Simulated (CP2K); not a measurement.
**PM6 run of H2O3 (trioxidane)**

What is the vertical electron affinity of H2O3 (trioxidane) at PM6? 

Program for the calculation: CP2K 2026.2.

2 further runs of the same task are left out: 2 set aside as unsound or not needed.

## 1. Starting point

H2O3: 5 atoms, total charge 0, spin state singlet. SMILES: `OOO`. Geometry: relaxed at GFN2-xTB. This is a higher conformer, about 11 kJ/mol above the lowest found by a separate search.

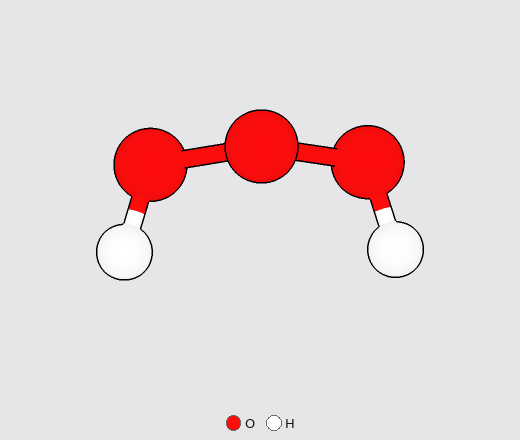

The structure, seen from a chosen angle (oxygen red, hydrogen white).

## 2. Energy and gradient at PM6

mol.inp reads:

```
&GLOBAL
  PROJECT_NAME mol
  RUN_TYPE ENERGY_FORCE
  PRINT_LEVEL MEDIUM
&END GLOBAL

&FORCE_EVAL
  METHOD QUICKSTEP
  &DFT
    &QS
      METHOD PM6
      EPS_DEFAULT 1.0E-10
      &SE
        &COULOMB
          CUTOFF [angstrom] 50
          RC_RANGE [angstrom] 0
        &END COULOMB
        &EXCHANGE
          CUTOFF [angstrom] 50
          RC_RANGE [angstrom] 0
        &END EXCHANGE
      &END SE
    &END QS
    &POISSON
      PERIODIC NONE
      POISSON_SOLVER ANALYTIC
    &END POISSON
    &SCF
      SCF_GUESS ATOMIC
      EPS_SCF 1.0E-07
      MAX_SCF 40
      &OT
        MINIMIZER DIIS
        PRECONDITIONER FULL_ALL
      &END OT
      &OUTER_SCF
        EPS_SCF 1.0E-07
        MAX_SCF 10
      &END OUTER_SCF
    &END SCF
    &PRINT
      &MOMENTS
        PERIODIC F
        REFERENCE COM
        MAX_MOMENT 1
      &END MOMENTS
      &MO_CUBES
        NLUMO 3
        NHOMO -1
        WRITE_CUBE F
      &END MO_CUBES
      &HIRSHFELD OFF
      &END HIRSHFELD
    &END PRINT
  &END DFT
  &SUBSYS
    &CELL
      ABC 18.7 17.5 17.4
      PERIODIC NONE
    &END CELL
    &COORD
      O     -0.984020    -0.692710    -0.137760
      O     -0.127030    -0.049090     0.747210
      O      1.176430    -0.056790     0.262120
      H     -1.378730    -0.001520    -0.695970
      H      1.313340     0.800110    -0.175600
    &END COORD
    &TOPOLOGY
      &CENTER_COORDINATES
      &END CENTER_COORDINATES
    &END TOPOLOGY
  &END SUBSYS
  &PRINT
    &FORCES ON
    &END FORCES
  &END PRINT
&END FORCE_EVAL
```

Command:

```bash
$ OMP_NUM_THREADS=1 cp2k.psmp mol.inp > mol.out
```

Output:

```text
CP2K| version string:                                       CP2K version 2026.2
[...]
 GLOBAL| Method name                                                        CP2K
[...]
 GLOBAL| Run type                                                   ENERGY_FORCE
[...]
                             - Atoms:                                          5
[...]
                             - Spherical basis functions:                     14
[...]
 Number of electrons:                                                         20
[...]
     1 OT DIIS     0.15E+00    0.0     0.51680306       -29.6755026684 -2.97E+01
[...]
     7 OT DIIS     0.15E+00    0.0     0.00000007       -32.9449355972 -1.61E-12
  *** SCF run converged in     7 steps ***
  Core-core repulsion energy [eV]:                           1032.70252283689706
  Core Hamiltonian energy [eV]:                             -1497.84133178354159
  Two-electron integral energy [eV]:                         -862.67695943805199
  Electronic energy [eV]:                                   -1929.17981150256742
  Total energy [eV]:                                         -896.47728866567047
  Atomic reference energy [eV]:                               896.14245019944133
  Heat of formation [kcal/mol]:                                -7.72155907821326
[...]
 SE_DIPOLE| Moment [Debye]          0.48582195      -2.55512830       1.37327582
 SE_DIPOLE| Derivative [a.u.]       0.00000000       0.00000000       0.00000000
 *** WARNING in qs_scf_post_se.F:140 :: Printing of MO cube files not ***
 *** implemented for Semi-Empirical method.                           ***
 ENERGY| Total FORCE_EVAL ( QS ) energy [hartree]            -32.944935597227186
 FORCES| Atomic forces [hartree/bohr]
 FORCES|   Atom     x               y               z               |f|
 FORCES|      1  1.37208753E-02 -1.39776179E-02  1.08682434E-02   2.23998870E-02
 FORCES|      2 -4.75420505E-04  5.23279050E-03 -6.20052725E-03   8.12740176E-03
 FORCES|      3 -6.97536623E-03 -2.03100221E-02  6.78208636E-03   2.25199784E-02
 FORCES|      4 -1.96554704E-03  1.48143688E-02 -5.57778314E-03   1.59511932E-02
 FORCES|      5 -4.30454150E-03  1.42404807E-02 -5.87201938E-03   1.59937794E-02
 FORCES| Sum    -8.32667268E-16  8.32667268E-17  3.33066907E-16
 FORCES| Total atomic force                                       9.00667360E-16
[...]
```

It took 0.97 s on 1 thread of Arm Neoverse N1, shared host; peak memory 0.14 GiB.

## 3. The doublet anion, same level

qs.inp reads:

```
&force_eval
   method Quickstep
   &dft
      charge -1
      multiplicity 2
      spin_polarized T
      &qs
         method PM6
         eps_default 1.0E-10
         &se
            &coulomb
               cutoff [angstrom] 50
               rc_range [angstrom] 0
            &end coulomb
            &exchange
               cutoff [angstrom] 50
               rc_range [angstrom] 0
            &end exchange
         &end se
      &end qs
      &poisson
         periodic NONE
         poisson_solver ANALYTIC
      &end poisson
      &scf
         scf_guess ATOMIC
         eps_scf 1.0E-07
         max_scf 40
         &ot ON
            minimizer DIIS
            preconditioner FULL_ALL
         &end ot
         &outer_scf
            eps_scf 1.0E-07
            max_scf 5
         &end outer_scf
      &end scf
      &print
         &moments
            periodic F
            reference COM
            max_moment 1
         &end moments
         &mo_cubes
            nlumo 3
            nhomo -1
            write_cube F
         &end mo_cubes
         &hirshfeld OFF
         &end hirshfeld
      &end print
   &end dft
   &subsys
      &cell
         abc [angstrom] 18.7 17.5 17.4
         periodic NONE
      &end cell
      &coord
         O     -0.984020    -0.692710    -0.137760
         O     -0.127030    -0.049090     0.747210
         O      1.176430    -0.056790     0.262120
         H     -1.378730    -0.001520    -0.695970
         H      1.313340     0.800110    -0.175600
      &end coord
      &topology
         &center_coordinates
         &end center_coordinates
      &end topology
   &end subsys
   &print
      &forces ON
      &end forces
   &end print
&end force_eval
&global
   project_name qs
   run_type ENERGY_FORCE
   print_level MEDIUM
&end global
```

Command:

```bash
$ OMP_NUM_THREADS=1 cp2k.psmp qs.inp > qs.out
```

Output:

```text
CP2K| version string:                                       CP2K version 2026.2
[...]
 GLOBAL| Method name                                                        CP2K
[...]
 GLOBAL| Run type                                                   ENERGY_FORCE
[...]
                             - Atoms:                                          5
[...]
                             - Spherical basis functions:                     14
[...]
 Number of electrons:                                                         11
[...]
     1 OT DIIS     0.15E+00    0.0     0.23762061       -29.8348074985 -2.98E+01
[...]
    11 OT DIIS     0.15E+00    0.0     0.00000007       -32.9756864970 -6.93E-12
  *** SCF run converged in    11 steps ***
  Core-core repulsion energy [eV]:                           1032.70252283689706
  Core Hamiltonian energy [eV]:                             -1558.19217394047268
  Two-electron integral energy [eV]:                         -743.64882420151753
  Electronic energy [eV]:                                   -1930.01658604123145
  Total energy [eV]:                                         -897.31406320433427
  Atomic reference energy [eV]:                               896.14245019944133
  Heat of formation [kcal/mol]:                               -27.01803988044360
[...]
 SE_DIPOLE| Moment [Debye]          0.40771703      -2.30595749       1.41060652
 SE_DIPOLE| Derivative [a.u.]       0.00000000       0.00000000       0.00000000
 *** WARNING in qs_scf_post_se.F:140 :: Printing of MO cube files not ***
 *** implemented for Semi-Empirical method.                           ***
 ENERGY| Total FORCE_EVAL ( QS ) energy [hartree]            -32.975686497038936
 FORCES| Atomic forces [hartree/bohr]
 FORCES|   Atom     x               y               z               |f|
 FORCES|      1 -5.27909239E-02 -2.41643452E-02 -2.16859742E-02   6.19764367E-02
 FORCES|      2 -7.55080410E-03  1.34176174E-02  1.87014848E-02   2.42238030E-02
 FORCES|      3  6.10025010E-02  9.66568696E-03 -4.51332633E-04   6.17651546E-02
 FORCES|      4  1.01763077E-03  1.01552548E-03  2.13159516E-03   2.57110138E-03
 FORCES|      5 -1.67840372E-03  6.55153621E-05  1.30422687E-03   2.12657919E-03
 FORCES| Sum    -5.55111512E-16 -2.77555756E-17  5.55111512E-17
 FORCES| Total atomic force                                       5.58570184E-16
[...]
```

Run time: 1.6 s. Hardware: 1 thread of Arm Neoverse N1, shared host; peak memory 0.14 GiB.

## 4. Summary of results

Level: PM6.

```
                                                quantity           value
                              singlet H2O3: total energy    -32.94494 Eh
                             singlet H2O3: dipole moment          2.94 D
 singlet H2O3: heat of formation at this unrelaxed shape   -7.7 kcal/mol
                  singlet H2O3: largest force on an atom      1.158 eV/Å
                             doublet anion: total energy    -32.97569 Eh
doublet anion: heat of formation at this unrelaxed shape  -27.0 kcal/mol
                 doublet anion: largest force on an atom      3.187 eV/Å
       vertical electron affinity (to the doublet anion)        0.837 eV
```

At fixed nuclei the extra electron is bound by 0.84 eV (80.7 kJ/mol). The largest force (singlet H2O3) is 1.16 eV/Å: the shape isn't a stationary point for this species at this level. A minimal valence basis can't be trusted even for the sign of an electron affinity.
